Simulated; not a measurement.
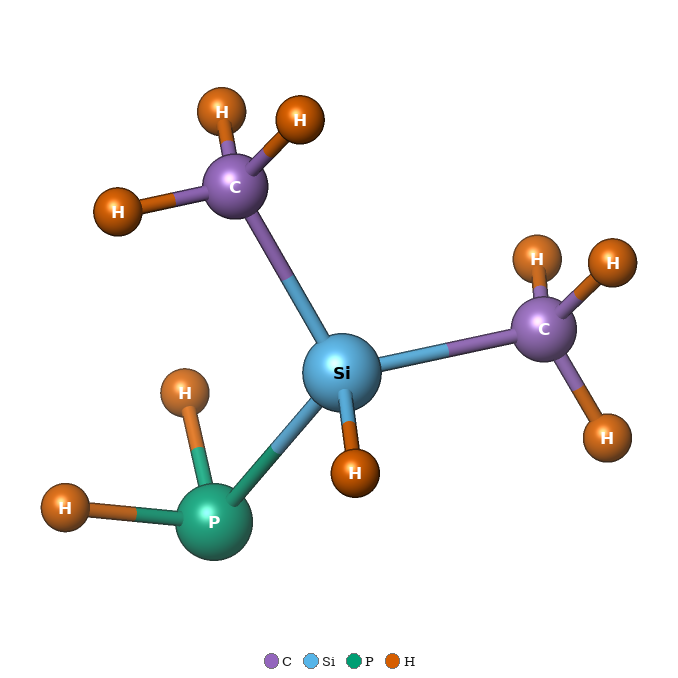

The structure as it stands in the input.

The calculation was set up as follows.

```yaml
crystal:
  periodic: [false, false, false]
  atoms:
    - {symbol: C, position_ang: [-1.048742, 1.324561, -0.639721]}
    - {symbol: Si, position_ang: [-0.222867, -0.337640, -0.392325]}
    - {symbol: C, position_ang: [1.618582, -0.137887, -0.119263]}
    - {symbol: P, position_ang: [-1.272167, -1.395657, 1.308466]}
    - {symbol: H, position_ang: [-2.118319, 1.207652, -0.826712]}
    - {symbol: H, position_ang: [-0.926513, 1.956205, 0.244030]}
    - {symbol: H, position_ang: [-0.609645, 1.849682, -1.492011]}
    - {symbol: H, position_ang: [-0.451128, -1.189268, -1.595984]}
    - {symbol: H, position_ang: [2.084992, 0.356873, -0.975990]}
    - {symbol: H, position_ang: [1.814769, 0.465728, 0.770419]}
    - {symbol: H, position_ang: [2.101577, -1.107743, 0.017363]}
    - {symbol: H, position_ang: [-0.297821, -2.425848, 1.404115]}
    - {symbol: H, position_ang: [-0.652420, -0.601260, 2.312513]}
basis:
  gaussian: {orbitals: "6-31G*"}
hamiltonian: {xc: {name: revPBE}}
md: {timestep: 0.5 fs, n_steps: 30, ensemble: nvt_nose_hoover, temperature: 1500, initial_velocities: maxwell_boltzmann, seed: 794}
```

Command:

```sh
dft run in.yaml --threads 4 --pin off --events-out ev --progress --plain --max-ram 10444MiB
```

Output (its end):

```
mean field -19381.71234810 eV, -712.2647913962 hartree, gradient 7.5e-6 eV, S^2 0.000000; 1 other end points of the search recorded, 0 dependent functions left out
the calculation of the forces begins
reference -19381.71238829 eV, -712.2647928732 hartree; 25, 25 occupied and 61, 61 virtual orbitals, 1154 factors
md step    30: t =    15.00 fs  T =   824.8 K  F+E_penalty+E_count = -19381.71234810 eV  E_kin = 1.172771 eV  conserved = -19380.54852940 eV  (28 SCF iters)
Total energy: -19381.71238829 eV, -712.2647928732 hartree
Atom 0 at    -1.027533     1.325659    -0.551794 Å, force    -1.470503    -0.246309    -2.922122 eV/Å
Atom 1 at    -0.202516    -0.335449    -0.475727 Å, force    -0.472858     0.207499     0.614619 eV/Å
Atom 2 at     1.560647    -0.130063    -0.113216 Å, force     2.892498    -1.418985     0.059348 eV/Å
Atom 3 at    -1.252147    -1.396293     1.323083 Å, force    -1.074292     0.452016    -0.107013 eV/Å
Atom 4 at    -2.063851     0.926717    -0.901559 Å, force     0.887805     1.290734     0.574829 eV/Å
Atom 5 at    -1.096134     1.802964     0.408964 Å, force    -0.147105     0.741356     0.545499 eV/Å
Atom 6 at    -0.620194     2.004759    -1.431179 Å, force    -0.631632    -1.070955     1.759124 eV/Å
Atom 7 at    -0.489597    -0.945638    -1.777953 Å, force    -0.116214    -0.685173    -0.439928 eV/Å
Atom 8 at     2.328142    -0.097188    -1.023788 Å, force    -1.351735    -0.268687     1.854338 eV/Å
Atom 9 at     1.747390     0.720342     0.558721 Å, force    -0.028035     0.331764    -0.175990 eV/Å
Atom 10 at     1.699480    -1.028973     0.603185 Å, force     0.819321     0.850424    -1.231087 eV/Å
Atom 11 at    -0.511989    -2.502382     1.807646 Å, force     0.605744    -0.203694    -0.294069 eV/Å
Atom 12 at    -0.792316    -0.516392     2.368538 Å, force     0.087005     0.020009    -0.237546 eV/Å
Dipole moment:     0.346075     0.161473    -0.067429 e Å
```

Self-consistency was reached.

Run time: the run behind this (13 atoms in its input) needed 14 s (wall time) on 4 threads of AMD EPYC 9R45. The host was shared, and the program was a development build.
